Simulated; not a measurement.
Geometry relaxation, with input and output: C16H7N2 (part 3 of 5)

Continued. System: C16H7N2 (slab, 25 atoms in the cell). Method: DFT LDA, scalar-relativistic, plane waves, PAW, PAW set soft_1, spin-polarised; cutoff 420 eV, 3×3×1 k-mesh, Gaussian smearing of 0.05 eV, collinear spins. The input holds or restrains some coordinates. It belongs to a series of runs on one base structure; here: end point A relaxed.

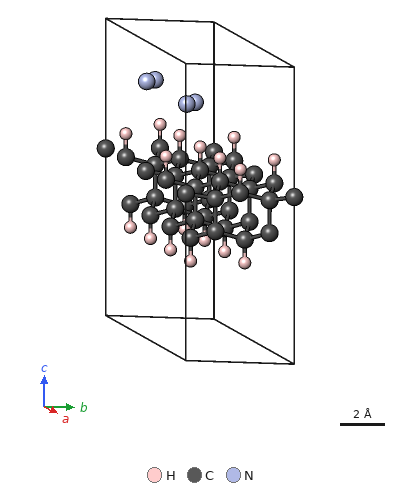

Figure 1. The geometry at step 5 of the log (ball-and-stick view of the 2 × 1 repeat of the cell, with the vacuum cut short, seen slightly off an axis).

## Output, continued
```
Per-site moments (μB) at R_I (Å): [(0.001254012403596523, 0.4537499620302827), (0.0012105707621813007, 0.4537499620302827), (0.0012521830703169643, 0.4537499620302827), (0.003988963941266181, 0.4537499620302827), (-0.0009253047557205525, 0.4537499620302827), (-0.0008781016977565119, 0.4537499620302827), (-0.0009266064619650163, 0.4537499620302827), (0.005819554405069238, 0.4537499620302827), (0.026466752811432435, 0.6376650820106887), (0.0019688234877297626, 0.634011718626214), (0.026451484801249904, 0.6376650820106887), (0.027874569416206824, 0.6376650820106889), (-0.0006341193662654182, 0.6172030754171186), (-0.0011110897939295367, 0.6317001925278066), (-0.0006314683645189816, 0.6172315921613942), (-0.00010558350271202433, 0.6174805172987485), (0.2840494688723515, 0.6172030754171186), (0.004218142617766315, 0.4575792998552923), (0.004268765946682695, 0.4579685184060353), (0.004230292946484174, 0.4575892170426426), (-0.00022170069605163356, 0.4575792998552923), (-0.00035674991871750356, 0.4579685184060353), (-0.00023551374373454958, 0.4575892170426426), (0.005326941728051336, 0.4534026246170958), (0.022787065972162436, 0.4534026246170958)]
Free energy (F): -4743.774761 eV
Harris-Foulkes:  -4743.774761 eV  (|F-HF|=9.79e-10)
Internal energy: -4743.774761 eV  (E = F + TS)
E sigma→0 (E₀):  -4743.774761 eV
Fermi energy:    1.133176 eV
--- Per-component energies (eV) ---
  E_band       = -649.895292
  E_kinetic    = 1771.714989
  E_local      = -36642.341393  (includes V_loc(G=0)·N_el)
  E_nonlocal   = 465.524334
  E_hartree    = 17547.211125
  E_xc         = -925.973195
  E_vxc        = -1154.116114  (∫ρ·V_xc dr)
  E_paw        = -1722.087841  (= ΣΔE_a)
  E_vpaw       = -185.094731  (= ΣTr[D̂ρ^β])
  E_aug_tail   = -0.005120  (compensation charges beyond the density's cutoff)
  E_ewald      = 14761.016933
  E_core_change = 1.165408  (= ΣΔE_core)
  E_smearing   = -0.000000  (= −TS)
  E_closure    = -0.000000  (closes the sum)
  Σ components = -4743.774761   (vs F -4743.774761, Δ=0.00e0)
--- Forces (eV/Å), atoms counted from 1 ---
[...]
  atom   1  H     -0.00869835    -0.00544632    -0.28406421
  atom   2  H      0.00837242    -0.00469503    -0.28301392
  atom   3  H      0.00023936     0.01018701    -0.28409375
  atom   4  H     -0.00043243     0.00015597    -0.32420502
  atom   5  C      0.01053507     0.00533385     1.63086660
  atom   6  C     -0.01081477     0.00632260     1.62712418
  atom   7  C      0.00079862    -0.01186673     1.63064817
  atom   8  C     -0.00096057     0.00042306     1.62607575
  atom   9  C      0.00139329     0.11804065    -1.41844754
  atom  10  C     -0.00112142     0.00003842    -1.09349683
  atom  11  C     -0.10291187    -0.05939113    -1.42103992
  atom  12  C      0.10403835    -0.06116111    -1.40572403
  atom  13  C     -0.00138927     0.00042899    -0.00399841
  atom  14  C      0.00089870     0.00013062     0.00012533
  atom  15  C      0.00201747     0.00066176     0.00151413
  atom  16  C     -0.00038775     0.00181250     0.00216117
  atom  17  C      0.00148082    -0.00225403    -0.00053815
  atom  18  C     -0.00051947     0.00126408    -0.00031569
  atom  19  C      0.00102055     0.00041931     0.00022773
  atom  20  C     -0.00158126    -0.00136917     0.00243249
  atom  21  H      0.00038471     0.00035135    -0.00088825
  atom  22  H     -0.00104097    -0.00057908     0.00025245
  atom  23  H      0.00054959    -0.00027033    -0.00073378
  atom  24  N      0.00728638    -0.00276316     0.00798862
  atom  25  N     -0.00913466     0.00420352    -0.00867313
  max |Σ_I F_I| component: 1.84e-4 eV/Å
--- Band table (eV; the first three rows and the last of 10) ---
  k-point 0 ↑: bands = ["-22.9980", "-19.5778", "-16.7310", "-14.3167", "-14.3133", "-14.3029", "-13.2935", "-13.1874", "-13.1809", "-11.1432", "-11.0232", "-11.0204", "-10.9086", "-10.8368", "-10.8351", "-10.5063", "-8.2794", "-6.9505", "-6.7118", "-6.4449", "-6.2206", "-6.2109", "-6.1672", "-5.6954", "-5.6705", "-5.3181", "-4.8975", "-4.8959", "-4.7125", "-4.4276", "-3.0544", "-3.0486", "-2.9198", "-2.9162", "-2.9096", "-2.2609", "-1.4684", "-1.4679", "0.0157", "0.0158", "0.5156", "2.7443", "2.9532", "3.4561", "4.4531", "5.4985", "5.8106", "6.2344", "6.2461", "6.2996", "6.5225", "6.5563", "6.6521", "7.5576", "7.5577", "7.6767", "8.2276", "8.2381", "8.3289", "8.4232", "8.4578", "8.8243", "8.8423", "8.8622", "8.8703", "9.1388"]
  k-point 1 ↑: bands = ["-22.9965", "-18.9073", "-16.9301", "-16.0931", "-15.0553", "-15.0463", "-14.2338", "-12.6164", "-12.5874", "-10.9315", "-10.9059", "-10.4007", "-9.5359", "-9.0803", "-8.9443", "-8.3399", "-8.1412", "-6.8759", "-6.8400", "-6.7452", "-6.6637", "-6.6102", "-6.5261", "-6.5053", "-5.9437", "-5.3108", "-5.2410", "-5.1879", "-4.6626", "-4.3345", "-4.2170", "-4.2134", "-3.8475", "-3.0137", "-2.6815", "-2.6429", "-2.4338", "-2.3633", "-2.0359", "-0.9310", "0.6680", "2.7128", "3.1054", "4.0448", "5.0460", "5.5357", "5.8626", "6.4521", "6.6336", "6.7330", "6.8037", "7.1373", "7.4610", "8.0167", "8.0907", "8.1962", "8.3866", "8.5126", "8.6072", "8.7066", "8.8162", "8.9791", "9.0462", "9.2950", "9.4606", "9.6630"]
  k-point 2 ↑: bands = ["-22.9963", "-18.9073", "-16.9297", "-16.0931", "-15.0557", "-15.0465", "-14.2339", "-12.6140", "-12.5902", "-10.9322", "-10.9033", "-10.4033", "-9.5391", "-9.0787", "-8.9421", "-8.4175", "-8.0971", "-6.8547", "-6.8528", "-6.7603", "-6.6426", "-6.6254", "-6.5180", "-6.5007", "-5.9273", "-5.2486", "-5.2364", "-5.2082", "-4.6845", "-4.3337", "-4.2167", "-4.2162", "-3.8446", "-3.0033", "-2.6890", "-2.6446", "-2.4292", "-2.3613", "-2.0345", "-0.9308", "0.6564", "2.9521", "3.1004", "4.0435", "4.9668", "5.5095", "5.8320", "6.3401", "6.5659", "6.7431", "6.8070", "6.9584", "7.2678", "7.9916", "8.0514", "8.2724", "8.3957", "8.5033", "8.6173", "8.6882", "8.8380", "8.9826", "9.1225", "9.2742", "9.4602", "9.6258"]
  k-point 4 ↓: bands = ["-22.9521", "-17.5386", "-17.5140", "-17.4821", "-14.8608", "-14.8395", "-14.6303", "-12.8612", "-11.5731", "-11.5532", "-9.6163", "-9.5312", "-9.5168", "-8.9101", "-8.2367", "-8.1564", "-7.7709", "-6.7675", "-6.7229", "-6.6118", "-6.5466", "-6.5167", "-6.0459", "-5.9583", "-5.7012", "-5.3232", "-5.2069", "-5.1827", "-4.6876", "-4.5777", "-4.5447", "-4.0225", "-3.9633", "-3.9464", "-3.7372", "-3.5506", "-3.5147", "-2.6790", "-1.8508", "-1.7272", "1.7929", "2.8859", "3.3845", "5.2531", "5.2631", "5.2713", "5.6792", "6.2604", "7.0696", "7.2894", "7.3645", "7.4676", "7.7975", "7.9124", "8.0276", "8.0662", "8.1599", "8.2531", "8.3208", "8.8292", "8.9853", "9.0365", "9.1305", "9.4320", "10.2223", "10.2923"]
--- Relaxed structure (40 steps of the walk, 40 accepted, 0 SCFs on fresh bases) ---
  F+E_penalty+E_count = -4743.77476092 eV   max|allowed force component| = 9.135e-3 eV/Å
  atoms:
    - { symbol: H, position: [0.16666669999999995, 0.16666670000000003, 0.05625430000000001] }
    - { symbol: H, position: [0.6666666999999998, 0.16666670000000003, 0.05625430000000001] }
    - { symbol: H, position: [0.1666666999999999, 0.6666667000000001, 0.05625430000000001] }
    - { symbol: H, position: [0.6666667, 0.6666667000000001, 0.05625430000000001] }
    - { symbol: C, position: [0.16666669999999995, 0.16666670000000003, 0.11813400000000003] }
    - { symbol: C, position: [0.6666666999999998, 0.16666670000000003, 0.11813400000000003] }
    - { symbol: C, position: [0.1666666999999999, 0.6666667000000001, 0.11813400000000003] }
    - { symbol: C, position: [0.6666667, 0.6666667000000001, 0.11813400000000003] }
    - { symbol: C, position: [-0.16666670000000003, 0.33333330000000005, 0.14712100000000003] }
    - { symbol: C, position: [0.33333329999999994, 0.33333330000000005, 0.14712100000000003] }
    - { symbol: C, position: [-0.16666670000000003, 0.8333333, 0.14712100000000003] }
    - { symbol: C, position: [0.33333329999999994, 0.8333333, 0.14712100000000003] }
    - { symbol: C, position: [-0.16631016588227823, 0.3325684425603566, 0.23443285974355169] }
    - { symbol: C, position: [0.3333742680239544, 0.33330143729384937, 0.2335837172103648] }
    - { symbol: C, position: [-0.16634249018869263, 0.8337490485281741, 0.23441828706298348] }
    - { symbol: C, position: [0.3326786043363667, 0.833649712230842, 0.2345144478983633] }
    - { symbol: C, position: [-9.339564613992794e-5, 3.514068331976605e-5, 0.2543056662820988] }
    - { symbol: C, position: [0.49941300529327787, 0.0014092302218059046, 0.26110500343448173] }
    - { symbol: C, position: [0.0013155693011789038, 0.49935426769115326, 0.2610125275219271] }
    - { symbol: C, position: [0.4994244762912172, 0.4991564656250486, 0.26109566636720644] }
    - { symbol: H, position: [0.5004331851080679, 0.002581408583644595, 0.32350459191566483] }
    - { symbol: H, position: [0.0020156992019059183, 0.499140168319115, 0.3234672796054701] }
    - { symbol: H, position: [0.5003522379128643, 0.496976497109117, 0.32349662032922577] }
    - { symbol: N, position: [-0.025192587991462782, 0.009381844111226393, 0.40542180941931466] }
    - { symbol: N, position: [0.19797946868489713, -0.0948866312191266, 0.4338081555377196] }
```

## Trajectory as extended XYZ (Å, eV, eV/Å), 19 of the 40 frames kept, from step=1 to step=40
```
25
Lattice="5.0487 0.0000 0.0000 2.5244 4.3723 0.0000 0.0000 0.0000 17.7764" Properties=species:S:1:pos:R:3:forces:R:3 step=1 energy=-4742.23219
H     1.2622    0.7287    1.0000   -0.0031  -0.0010  -0.2961
H     3.7866    0.7287    1.0000    0.0044  -0.0010  -0.3044
H     2.5244    2.9149    1.0000   -0.0008   0.0057  -0.2982
H     5.0487    2.9149    1.0000    0.0019  -0.0017  -0.2930
C     1.2622    0.7287    2.1000    0.0147   0.0102   1.6648
C     3.7866    0.7287    2.1000   -0.0160   0.0086   1.6550
C     2.5244    2.9149    2.1000   -0.0031  -0.0190   1.6600
C     5.0487    2.9149    2.1000    0.0033   0.0028   1.8157
C     0.0000    1.4574    2.6153   -0.0061  -0.2301  -1.1168
C     2.5244    1.4574    2.6153    0.0015   0.0179  -0.7741
C     1.2622    3.6436    2.6153    0.1947   0.1252  -1.1112
C     3.7866    3.6436    2.6153   -0.1901   0.1060  -1.0829
C     0.0000    1.4574    4.1611    0.0532  -0.2961   1.8672
C     2.5244    1.4574    4.1611   -0.0146   0.0275   0.7565
C     1.2622    3.6436    4.1611    0.2779   0.0953   1.8242
C     3.7866    3.6436    4.1611   -0.2713   0.1791   1.8079
C     0.0000    0.0000    4.6764   -0.0017  -0.0313  -3.7708
C     2.5244    0.0000    4.6764   -0.0218  -0.0670  -1.5111
C     1.2622    2.1862    4.6764   -0.1265   0.2077  -2.6376
C     3.7866    2.1862    4.6764   -0.0377   0.0083  -1.4817
H     2.5244    0.0000    5.7764    0.0306  -0.1297   0.0395
H     1.2622    2.1862    5.7764   -0.3936   0.5256  -1.6897
H     3.7866    2.1862    5.7764    0.0670   0.0281   0.1669
N     1.2191    2.1133    7.2364    4.5113  -4.8361   2.2097
N     2.0140    1.2822    7.3364   -4.0740   4.2652   0.8995
25
Lattice="5.0487 0.0000 0.0000 2.5244 4.3723 0.0000 0.0000 0.0000 17.7764" Properties=species:S:1:pos:R:3:forces:R:3 step=3 energy=-4743.50029
H     1.2622    0.7287    1.0000   -0.0097  -0.0022  -0.2850
H     3.7866    0.7287    1.0000    0.0062  -0.0020  -0.2951
H     2.5244    2.9149    1.0000   -0.0029   0.0113  -0.2860
H     5.0487    2.9149    1.0000    0.0009   0.0002  -0.3229
C     1.2622    0.7287    2.1000    0.0101   0.0056   1.6260
C     3.7866    0.7287    2.1000   -0.0117   0.0082   1.5546
C     2.5244    2.9149    2.1000    0.0016  -0.0127   1.6176
C     5.0487    2.9149    2.1000   -0.0021   0.0017   1.5656
C     0.0000    1.4574    2.6153   -0.0958   0.0983  -1.5719
C     2.5244    1.4574    2.6153    0.0473  -0.0103  -1.1704
C     1.2622    3.6436    2.6153   -0.1240   0.0508  -1.6019
C     3.7866    3.6436    2.6153    0.0966  -0.0589  -1.4892
C    -0.0033    1.4604    4.1605   -0.0180  -0.2461  -0.0842
C     2.5209    1.4602    4.1503    0.0119  -0.0071  -0.1052
C     1.2589    3.6473    4.1585    0.2072   0.1368  -0.0898
C     3.7849    3.6450    4.1637   -0.2137   0.1163  -0.0329
C    -0.0023    0.0021    4.5194    0.0163   0.0095   0.0585
C     2.5215    0.0041    4.6331   -0.0161   0.0767   0.0984
C     1.2582    2.1921    4.6134    0.0968  -0.1068   0.4580
C     3.7809    2.1869    4.6343   -0.0466  -0.0179   0.0935
H     2.5281   -0.0068    5.7416    0.0044   0.0108   0.0135
H     1.2436    2.2059    5.7251   -0.0393   0.0861  -0.6420
H     3.7883    2.1875    5.7438   -0.0138  -0.0086   0.0127
N     1.3024    2.0226    7.5107   -0.4416   0.4177   0.4694
N     2.0410    1.2478    7.7218    0.5359  -0.5578   0.4102
25
Lattice="5.0487 0.0000 0.0000 2.5244 4.3723 0.0000 0.0000 0.0000 17.7764" Properties=species:S:1:pos:R:3:forces:R:3 step=5 energy=-4743.67881
H     1.2622    0.7287    1.0000   -0.0076  -0.0032  -0.2865
H     3.7866    0.7287    1.0000    0.0057  -0.0020  -0.2892
H     2.5244    2.9149    1.0000   -0.0005   0.0091  -0.2868
H     5.0487    2.9149    1.0000   -0.0002   0.0004  -0.3217
C     1.2622    0.7287    2.1000    0.0072   0.0027   1.6243
C     3.7866    0.7287    2.1000   -0.0084   0.0059   1.5988
C     2.5244    2.9149    2.1000    0.0023  -0.0084   1.6202
C     5.0487    2.9149    2.1000   -0.0023   0.0013   1.6322
C     0.0000    1.4574    2.6153   -0.0335   0.0994  -1.4625
C     2.5244    1.4574    2.6153    0.0059   0.0041  -1.1135
C     1.2622    3.6436    2.6153   -0.0979  -0.0083  -1.4832
C     3.7866    3.6436    2.6153    0.0861  -0.0476  -1.4138
C    -0.0011    1.4533    4.1655   -0.0223   0.1086  -0.0635
C     2.5227    1.4591    4.1516    0.0086  -0.0095   0.0326
C     1.2658    3.6478    4.1637   -0.1042  -0.0287  -0.0642
C     3.7806    3.6476    4.1687    0.1034  -0.0624  -0.0816
C    -0.0012    0.0014    4.5203   -0.0019  -0.0053   0.1275
C     2.5232    0.0065    4.6382    0.0157  -0.0166   0.0391
C     1.2640    2.1866    4.6321   -0.0194   0.0238  -0.0360
C     3.7804    2.1846    4.6384    0.0116  -0.0001   0.0525
H     2.5305    0.0023    5.7487   -0.0078   0.0194  -0.0155
H     1.2487    2.2045    5.7354    0.0424  -0.0360   0.0337
H     3.7822    2.1816    5.7495   -0.0114  -0.0044  -0.0205
N     1.3325    1.9180    7.8833    0.1889  -0.1896   0.1420
N     2.1375    1.1903    8.0363   -0.1602   0.1472   0.0358
25
Lattice="5.0487 0.0000 0.0000 2.5244 4.3723 0.0000 0.0000 0.0000 17.7764" Properties=species:S:1:pos:R:3:forces:R:3 step=7 energy=-4743.70595
H     1.2622    0.7287    1.0000   -0.0075  -0.0041  -0.2852
H     3.7866    0.7287    1.0000    0.0074  -0.0042  -0.2863
H     2.5244    2.9149    1.0000   -0.0003   0.0089  -0.2855
H     5.0487    2.9149    1.0000    0.0003   0.0000  -0.3218
C     1.2622    0.7287    2.1000    0.0068   0.0037   1.6281
C     3.7866    0.7287    2.1000   -0.0074   0.0048   1.6204
C     2.5244    2.9149    2.1000    0.0007  -0.0082   1.6262
C     5.0487    2.9149    2.1000   -0.0007   0.0002   1.6231
C     0.0000    1.4574    2.6153   -0.0095   0.1031  -1.4139
C     2.5244    1.4574    2.6153    0.0052   0.0008  -1.1030
C     1.2622    3.6436    2.6153   -0.0923  -0.0421  -1.4167
C     3.7866    3.6436    2.6153    0.0904  -0.0537  -1.4020
C    -0.0003    1.4540    4.1670   -0.0005   0.0020   0.0012
C     2.5240    1.4578    4.1518    0.0011  -0.0018  -0.0019
C     1.2651    3.6458    4.1667   -0.0026   0.0000   0.0029
C     3.7831    3.6456    4.1676    0.0040  -0.0018  -0.0011
C    -0.0003    0.0003    4.5259    0.0014   0.0000  -0.0071
C     2.5242    0.0056    4.6391   -0.0028   0.0055   0.0039
C     1.2661    2.1842    4.6377    0.0051  -0.0026   0.0117
C     3.7816    2.1836    4.6394   -0.0057   0.0005   0.0013
H     2.5263    0.0099    5.7491    0.0017  -0.0055   0.0060
H     1.2671    2.1847    5.7471   -0.0033   0.0040  -0.0076
H     3.7780    2.1800    5.7496    0.0026   0.0009   0.0044
N     1.3882    1.7447    8.1396   -0.0235   0.0108  -0.0046
N     2.2377    1.0851    8.3381    0.0294  -0.0213   0.0076
25
Lattice="5.0487 0.0000 0.0000 2.5244 4.3723 0.0000 0.0000 0.0000 17.7764" Properties=species:S:1:pos:R:3:forces:R:3 step=10 energy=-4743.70746
H     1.2622    0.7287    1.0000   -0.0075  -0.0042  -0.2852
H     3.7866    0.7287    1.0000    0.0079  -0.0043  -0.2862
H     2.5244    2.9149    1.0000   -0.0001   0.0090  -0.2854
H     5.0487    2.9149    1.0000    0.0006   0.0000  -0.3229
C     1.2622    0.7287    2.1000    0.0074   0.0045   1.6342
C     3.7866    0.7287    2.1000   -0.0080   0.0051   1.6271
C     2.5244    2.9149    2.1000    0.0003  -0.0089   1.6332
C     5.0487    2.9149    2.1000   -0.0002   0.0000   1.6157
C     0.0000    1.4574    2.6153   -0.0060   0.1151  -1.4048
C     2.5244    1.4574    2.6153    0.0067  -0.0013  -1.0791
C     1.2622    3.6436    2.6153   -0.0991  -0.0485  -1.4087
C     3.7866    3.6436    2.6153    0.1031  -0.0596  -1.3997
C    -0.0001    1.4547    4.1675    0.0063  -0.0303   0.0021
C     2.5244    1.4576    4.1530   -0.0023   0.0038  -0.0067
C     1.2648    3.6456    4.1671    0.0329   0.0049  -0.0050
C     3.7841    3.6452    4.1677   -0.0293   0.0132   0.0057
C     0.0001    0.0002    4.5249    0.0014   0.0085   0.0157
C     2.5247    0.0050    4.6404   -0.0081   0.0120  -0.0017
C     1.2666    2.1843    4.6392   -0.0036  -0.0069  -0.0087
C     3.7819    2.1838    4.6405   -0.0024  -0.0066  -0.0047
H     2.5274    0.0073    5.7508    0.0017  -0.0024  -0.0252
H     1.2667    2.1855    5.7489   -0.0007  -0.0021  -0.0009
H     3.7792    2.1805    5.7511    0.0004   0.0004  -0.0095
N     1.4599    1.4998    8.1256    0.1649  -0.1087   0.0334
N     2.3637    0.9051    8.2956   -0.1662   0.1072  -0.0329
```

Cost: a run of the LDA relaxation behind this (25 atoms in its input) took 9.8 min (wall time) on 2 threads of Arm Neoverse V2, with a peak memory of 0.7 GiB. The command was `dft run input.yaml --threads 2 --pin off --max-ram 5120MiB --backend cpu --events-out ev --progress --plain --runs-dir out`. The host was shared, and the program was a development build.
